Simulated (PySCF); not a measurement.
# IO4⁻ under other conditions, part 2 of 2

PySCF 2.14.0; each run moves one setting of the base script, with the edits that it forces.

**5. Coordinates × 0.5**

Edit 3 changes geometry: coordinates × 0.98 → coordinates × 0.5.

Contents of input.py:

```python
from pyscf import gto, scf, tdscf

mol = gto.M(
    atom='I 0 0 0; O -0.0008 0.7432 -0.5255; O 0 -0.7432 -0.5255; O 0.7437 0.0004 0.525; O -0.7428 -0.0004 0.5262',
    basis='x2c-svpall',
    charge=-1,
    spin=0,
    symmetry=True,
    verbose=4,
)
mf = scf.RHF(mol)
mf = mf.sfx2c1e()
mf.kernel()
td = tdscf.TDA(mf)
td.nstates = 4
td.kernel()
td.analyze()
mf.dip_moment()
print('orbital energies (hartree):', mf.mo_energy[..., max(0, mol.nelec[1]-3):mol.nelec[0]+3].round(4))
```

Run with:

```bash
$ OMP_NUM_THREADS=1 python input.py
```

The log of the run:

```text
[... 11 set-up lines left out, the same as in an earlier log ...]
[INPUT]  2 O     -0.000800000000   0.743200000000  -0.525500000000 AA   -0.001511780900   1.404444455777  -0.993051078459 Bohr   0.0
[INPUT]  3 O      0.000000000000  -0.743200000000  -0.525500000000 AA    0.000000000000  -1.404444455777  -0.993051078459 Bohr   0.0
[INPUT]  4 O      0.743700000000   0.000400000000   0.525000000000 AA    1.405389318839   0.000755890450   0.992106215397 Bohr   0.0
[INPUT]  5 O     -0.742800000000  -0.000400000000   0.526200000000 AA   -1.403688565327  -0.000755890450   0.994373886746 Bohr   0.0
[... 1 set-up line left out, the same as in an earlier log ...]
nuclear repulsion = 1122.66035252756
[... 32 set-up lines left out, the same as in an earlier log ...]
init E= -7436.16971098222
  HOMO = -0.0245056397859137  LUMO = 0.134968329354042  gap/eV = 4.33951
cycle= 1 E= -7391.28543809503  delta_E= 44.9  |g|= 1.66  |ddm|= 14.7
  HOMO = 0.39411259779089  LUMO = 0.534111246298774  gap/eV = 3.80956
cycle= 2 E= -7391.24918467972  delta_E= 0.0363  |g|= 2.12  |ddm|= 35.9
  HOMO = 0.156864223040822  LUMO = 0.447682534315901  gap/eV = 7.91357
cycle= 3 E= -7391.91024596294  delta_E= -0.661  |g|= 0.257  |ddm|= 25.1
  HOMO = 0.148275961706907  LUMO = 0.448358825634185  gap/eV = 8.16567
cycle= 4 E= -7391.92315550837  delta_E= -0.0129  |g|= 0.114  |ddm|= 1.78
  HOMO = 0.129887718258789  LUMO = 0.442101114665898  gap/eV = 8.49576
cycle= 5 E= -7391.92659421704  delta_E= -0.00344  |g|= 0.049  |ddm|= 1.12
  HOMO = 0.124001529008271  LUMO = 0.435870205923712  gap/eV = 8.48638
cycle= 6 E= -7391.92718673134  delta_E= -0.000593  |g|= 0.00947  |ddm|= 0.563
  HOMO = 0.122402523725031  LUMO = 0.434576883893982  gap/eV = 8.49470
cycle= 7 E= -7391.92721347746  delta_E= -2.67e-05  |g|= 0.00132  |ddm|= 0.12
  HOMO = 0.122244055037641  LUMO = 0.434422974465019  gap/eV = 8.49482
cycle= 8 E= -7391.92721401161  delta_E= -5.34e-07  |g|= 8.15e-05  |ddm|= 0.0155
  HOMO = 0.122256172327181  LUMO = 0.434422808371562  gap/eV = 8.49449
cycle= 9 E= -7391.92721401551  delta_E= -3.89e-09  |g|= 2.75e-05  |ddm|= 0.00161
  HOMO = 0.122258281149255  LUMO = 0.434423133689197  gap/eV = 8.49444
cycle= 10 E= -7391.92721401627  delta_E= -7.66e-10  |g|= 1.9e-05  |ddm|= 0.000775
  HOMO = 0.122258456004177  LUMO = 0.434423399052963  gap/eV = 8.49444
Extra cycle  E= -7391.92721401662  delta_E= -3.46e-10  |g|= 1.12e-05  |ddm|= 0.000472
converged SCF energy = -7391.92721401662

******** <class 'pyscf.tdscf.rhf.TDA'> for <class 'pyscf.x2c.sfx2c1e.sfX2C1eRHF'> ********
nstates = 4 singlet
deg_eia_thresh = 1.000e-03
wfnsym = None
conv_tol = 1e-05
eigh lindep = 1e-12
eigh level_shift = 0
eigh max_cycle = 100

Excitation energies (eV)
[1.81337101 1.81619459 1.81906964 3.52357072]

** Singlet excitation energies and oscillator strengths **
Excited State   1:    A      1.81337 eV    683.72 nm  f=0.0441
      42 -> 47       -0.14356
      43 -> 44       -0.67116
      43 -> 46        0.14084
Excited State   2:    A      1.81619 eV    682.66 nm  f=0.0441
      41 -> 45       -0.10471
      42 -> 44       -0.67113
      43 -> 47       -0.14353
Excited State   3:    A      1.81907 eV    681.58 nm  f=0.0441
      41 -> 44       -0.67113
      41 -> 45       -0.12293
      41 -> 46       -0.10174
      42 -> 45       -0.10521
Excited State   4:    A      3.52357 eV    351.87 nm  f=0.0000
      41 -> 47        0.15360
      42 -> 47        0.47030
      43 -> 45        0.19880
      43 -> 46        0.45632

** Transition electric dipole moments (AU) **
state          X           Y           Z        Dip. S.      Osc.
  1         0.0008     -0.9966     -0.0025      0.9933      0.0441
  2        -0.2809     -0.0026      0.9551      0.9912      0.0441
  3         0.9543      0.0001      0.2807      0.9895      0.0441
  4        -0.0000      0.0043     -0.0000      0.0000      0.0000

** Transition velocity dipole moments (imaginary part, AU) **
state          X           Y           Z        Dip. S.      Osc.
  1         0.0001     -0.1508     -0.0004      0.0228      0.2276
  2        -0.0426     -0.0004      0.1449      0.0228      0.2279
  3         0.1451      0.0000      0.0427      0.0229      0.2281
  4         0.0000     -0.0004      0.0000      0.0000      0.0000

** Transition magnetic dipole moments (imaginary part, AU) **
state          X           Y           Z
  1         0.0003      0.0000     -0.0001
  2         0.0000     -0.0002     -0.0000
  3         0.0000      0.0003     -0.0000
  4         0.3253      0.0002     -0.0157
Dipole moment(X, Y, Z, Debye): -0.00022,  0.00000, -0.00004
orbital energies (hartree): [0.122  0.1221 0.1223 0.4344 0.5411 0.5412]
```

It took 15 s on 1 thread of Arm Neoverse N1, shared host.

The geometry (coordinates × 0.5) was meant as a poor choice, so the numbers below may not describe IO4⁻ as the base run means it. Outcome: E(SCF) = -7391.927214 Eh, 10 cycles, excitations 1.81, 1.82, 1.82, 3.52 eV.

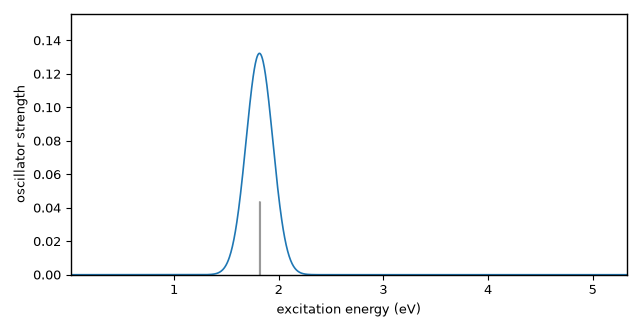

Spectrum from the printed roots. Lines are broadened to a width of 0.30 eV (Gaussian).

**6. Coordinates × 0.862**

Edit 4 changes geometry: coordinates × 0.98 → coordinates × 0.862.

Contents of input.py:

```python
from pyscf import gto, scf, tdscf

mol = gto.M(
    atom='I 0 0 0; O -0.0015 1.2814 -0.906; O 0 -1.2814 -0.906; O 1.2821 0.0007 0.905; O -1.2806 -0.0007 0.9071',
    basis='x2c-svpall',
    charge=-1,
    spin=0,
    symmetry=True,
    verbose=4,
)
mf = scf.RHF(mol)
mf = mf.sfx2c1e()
mf.kernel()
td = tdscf.TDA(mf)
td.nstates = 4
td.kernel()
td.analyze()
mf.dip_moment()
print('orbital energies (hartree):', mf.mo_energy[..., max(0, mol.nelec[1]-3):mol.nelec[0]+3].round(4))
```

Run with:

```bash
$ OMP_NUM_THREADS=1 python input.py
```

The log of the run:

```text
[... 11 set-up lines left out, the same as in an earlier log ...]
[INPUT]  2 O     -0.001500000000   1.281400000000  -0.906000000000 AA   -0.002834589187   2.421495056018  -1.712091868856 Bohr   0.0
[INPUT]  3 O      0.000000000000  -1.281400000000  -0.906000000000 AA    0.000000000000  -2.421495056018  -1.712091868856 Bohr   0.0
[INPUT]  4 O      1.282100000000   0.000700000000   0.905000000000 AA    2.422817864305   0.001322808287   1.710202142731 Bohr   0.0
[INPUT]  5 O     -1.280600000000  -0.000700000000   0.907100000000 AA   -2.419983275118  -0.001322808287   1.714170567593 Bohr   0.0
[... 1 set-up line left out, the same as in an earlier log ...]
nuclear repulsion = 651.181975996036
[... 32 set-up lines left out, the same as in an earlier log ...]
init E= -7414.13630705929
  HOMO = -0.484977540581743  LUMO = 0.0612779453897088  gap/eV = 14.86437
cycle= 1 E= -7410.66864399292  delta_E= 3.47  |g|= 1.13  |ddm|=  4.1
  HOMO = -0.239298089938143  LUMO = 0.369992079911444  gap/eV = 16.57963
cycle= 2 E= -7410.82698898149  delta_E= -0.158  |g|= 0.633  |ddm|= 1.86
  HOMO = -0.301957292336341  LUMO = 0.376512540319897  gap/eV = 18.46210
cycle= 3 E= -7410.89887419298  delta_E= -0.0719  |g|= 0.0394  |ddm|= 0.67
  HOMO = -0.296261059561255  LUMO = 0.382212036683433  gap/eV = 18.46219
cycle= 4 E= -7410.89930945846  delta_E= -0.000435  |g|= 0.00802  |ddm|= 0.0851
  HOMO = -0.298384265858368  LUMO = 0.380468718068641  gap/eV = 18.47253
cycle= 5 E= -7410.89933141959  delta_E= -2.2e-05  |g|= 0.00152  |ddm|= 0.026
  HOMO = -0.298228751156554  LUMO = 0.380656679421571  gap/eV = 18.47341
cycle= 6 E= -7410.89933233882  delta_E= -9.19e-07  |g|= 0.000275  |ddm|= 0.0047
  HOMO = -0.298268689202229  LUMO = 0.380654159069215  gap/eV = 18.47443
cycle= 7 E= -7410.89933237661  delta_E= -3.78e-08  |g|= 4.94e-05  |ddm|= 0.000953
  HOMO = -0.298271753753713  LUMO = 0.38065847346335  gap/eV = 18.47463
cycle= 8 E= -7410.8993323782  delta_E= -1.59e-09  |g|= 1.2e-05  |ddm|= 0.000134
  HOMO = -0.298271496383866  LUMO = 0.380659718237702  gap/eV = 18.47466
cycle= 9 E= -7410.89933237829  delta_E= -9.37e-11  |g|= 1.37e-06  |ddm|= 4.06e-05
  HOMO = -0.29827156442755  LUMO = 0.380659728674805  gap/eV = 18.47466
Extra cycle  E= -7410.8993323783  delta_E= -2.73e-12  |g|= 8.73e-07  |ddm|= 2.38e-06
converged SCF energy = -7410.8993323783

******** <class 'pyscf.tdscf.rhf.TDA'> for <class 'pyscf.x2c.sfx2c1e.sfX2C1eRHF'> ********
nstates = 4 singlet
deg_eia_thresh = 1.000e-03
wfnsym = None
conv_tol = 1e-05
eigh lindep = 1e-12
eigh level_shift = 0
eigh max_cycle = 100

Excitation energies (eV)
[10.05883893 10.05890695 10.05896764 11.50328934]

** Singlet excitation energies and oscillator strengths **
Excited State   1:    A     10.05884 eV    123.26 nm  f=0.0000
      41 -> 44       -0.51108
      42 -> 44       -0.39241
      43 -> 44       -0.10060
Excited State   2:    A     10.05891 eV    123.26 nm  f=0.0000
      36 -> 45       -0.10424
      41 -> 44       -0.38030
      42 -> 44        0.52056
Excited State   3:    A     10.05897 eV    123.26 nm  f=0.0000
      41 -> 44       -0.13954
      43 -> 44        0.63678
      43 -> 48        0.10960
Excited State   4:    A     11.50329 eV    107.78 nm  f=0.2888
      37 -> 45        0.11123
      37 -> 46        0.11926
      39 -> 44       -0.54263
      40 -> 44        0.37429

** Transition electric dipole moments (AU) **
state          X           Y           Z        Dip. S.      Osc.
  1        -0.0000      0.0000     -0.0000      0.0000      0.0000
  2        -0.0000      0.0001      0.0000      0.0000      0.0000
  3         0.0001      0.0000      0.0000      0.0000      0.0000
  4        -0.2982     -0.0667      0.9650      1.0246      0.2888

** Transition velocity dipole moments (imaginary part, AU) **
state          X           Y           Z        Dip. S.      Osc.
  1        -0.0000     -0.0000     -0.0000      0.0000      0.0000
  2        -0.0000      0.0000      0.0000      0.0000      0.0000
  3         0.0000      0.0000      0.0000      0.0000      0.0000
  4        -0.1197     -0.0268      0.3875      0.1652      0.2605

** Transition magnetic dipole moments (imaginary part, AU) **
state          X           Y           Z
  1        -1.0901     -0.0738      0.6747
  2        -0.6649     -0.1409     -1.0896
  3        -0.1367      1.2744     -0.0814
  4         0.0000     -0.0000      0.0001
Dipole moment(X, Y, Z, Debye): -0.00001, -0.00000, -0.00044
orbital energies (hartree): [-0.2983 -0.2983 -0.2983  0.3807  0.5082  0.5082]
```

Run time: 22 s. Hardware: 1 thread of Arm Neoverse N1, shared host.

Outcome: E(SCF) = -7410.899332 Eh (+6.0428 eV from the base), 9 cycles, excitations 10.06, 10.06, 10.06, 11.50 eV.

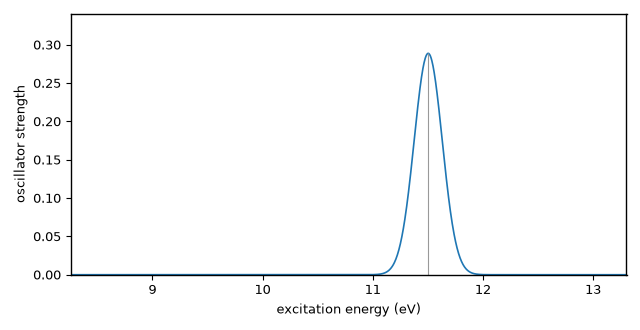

Spectrum from the printed roots. Lines are broadened to a width of 0.30 eV (Gaussian).

**7. Comparison**

What follows sums up all 2 parts.

```
                            run  E(SCF) (hartree)  from base (eV)  cycles  gap (eV)               after the SCF
                           base      -7411.121403               0       9     15.79   lowest root found 6.18 eV
      electric field -0.01 a.u.      -7411.123199  not comparable      11     15.65   lowest root found 6.05 eV
            coordinates × 1.225      -7410.950350         +4.6546      10     12.48   lowest root found 1.40 eV
coordinates × 0.5 (poor choice)      -7391.927214       +522.3005      10      8.49   lowest root found 1.81 eV
            coordinates × 0.862      -7410.899332         +6.0428       9     18.48  lowest root found 10.06 eV
```

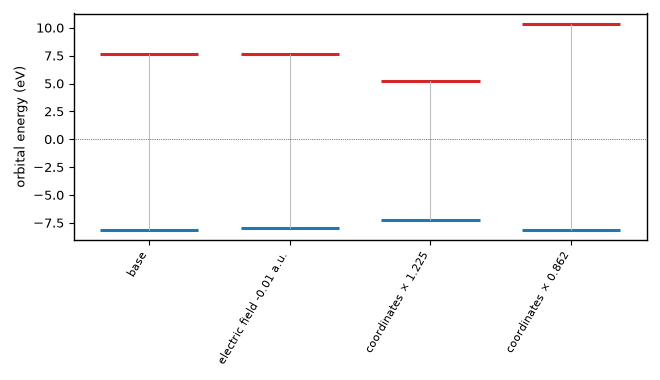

Frontier levels by run: filled blue, empty red. Unsound runs are left out.

What this shows: The largest comparable shift of the SCF energy, +522.300 eV, comes with the run “coordinates × 0.5”. With coordinates × 1.225 the frontier gap moves by over 1.5 eV, which can mean another electronic state rather than the bond length alone. With coordinates × 0.5 the frontier gap moves by over 1.5 eV, which can mean another electronic state rather than the bond length alone. With coordinates × 0.862 the frontier gap moves by over 1.5 eV, which can mean another electronic state rather than the bond length alone. Rows marked «poor choice» come from settings spoiled on purpose.
